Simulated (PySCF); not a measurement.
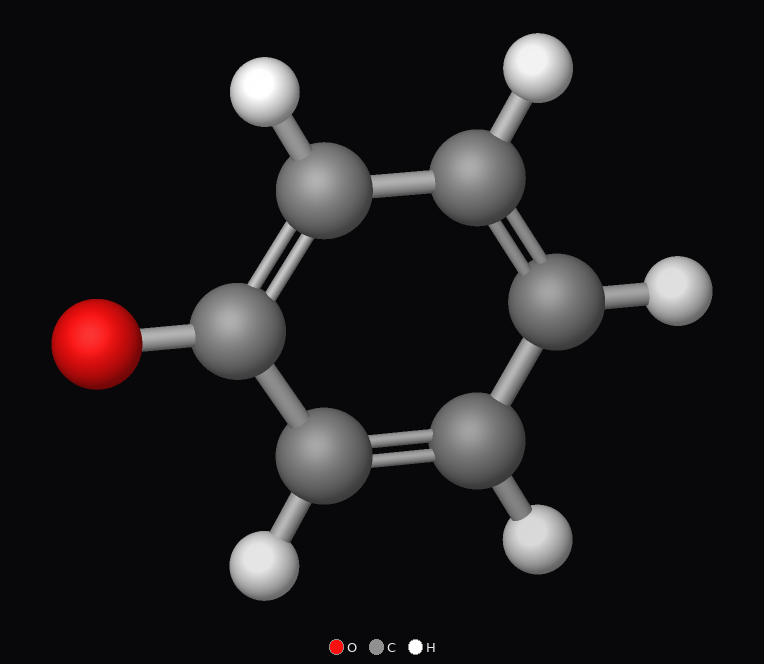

State: charge −1, singlet. The geometry was computed by an optimisation with GFN2-xTB. No frequency run is at hand to confirm it as a minimum. Properties computed with CAM-B3LYP/def2-SVPD, gas phase (PySCF 2.14.0).

Estimate the mean static polarisability.

84.4 bohr³.

What is the HOMO energy (Kohn–Sham orbital)?

−1.57 eV.

The TDDFT CAM-B3LYP/def2-SVPD run behind this (12 atoms in its input) took 25 s of wall time on one thread (processor not recorded).
